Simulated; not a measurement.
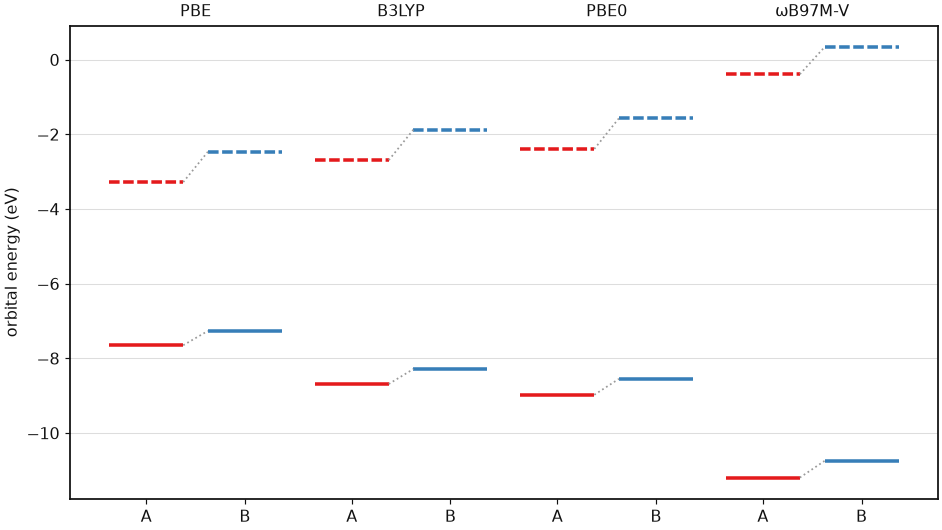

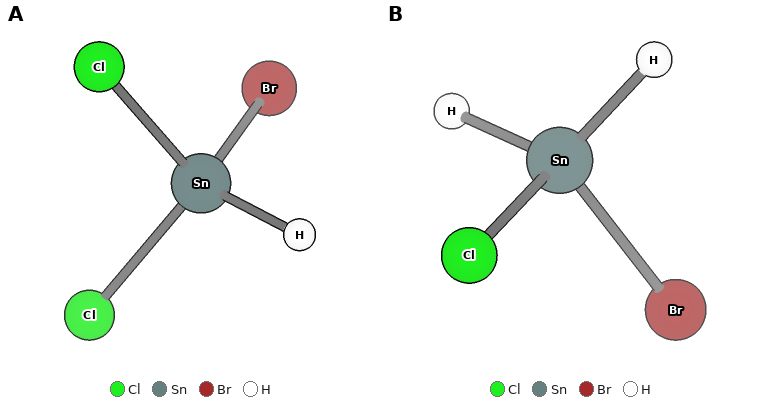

One change: A, SnHBrCl₂ (SMILES [Cl][SnH]([Cl])[Br]), becomes B, SnH₂BrCl (SMILES [Cl][SnH2][Br]). Cl on Sn is replaced by H. HOMO (solid) and LUMO (dashed) computed in def2-TZVPP at PBE0-D4/def2-TZVP geometries, both minima by their frequencies, gas phase. Empty levels above zero depend strongly on the basis.

### What does the change do to HOMO and LUMO?

PBE: the HOMO rises by 0.38 eV, the LUMO rises by 0.81 eV, and the separation goes from 4.37 to 4.80 eV. B3LYP: the HOMO rises by 0.40 eV, the LUMO rises by 0.82 eV, and the separation goes from 6.00 to 6.41 eV. PBE0: the HOMO rises by 0.43 eV, the LUMO rises by 0.82 eV, and the separation goes from 6.59 to 6.98 eV. ωB97M-V: the HOMO rises by 0.45 eV, the LUMO rises by 0.73 eV, and the separation goes from 10.81 to 11.08 eV.

### Do the functionals agree on the effect?

They agree on the direction for both levels; the HOMO shift lies between 0.38 and 0.45 eV and the LUMO shift between 0.73 and 0.82 eV, while the separations themselves differ by up to 6.4 eV between functionals.

Caveats: core potentials past krypton; spin-orbit coupling is left out, and with Sn it can shift these values.
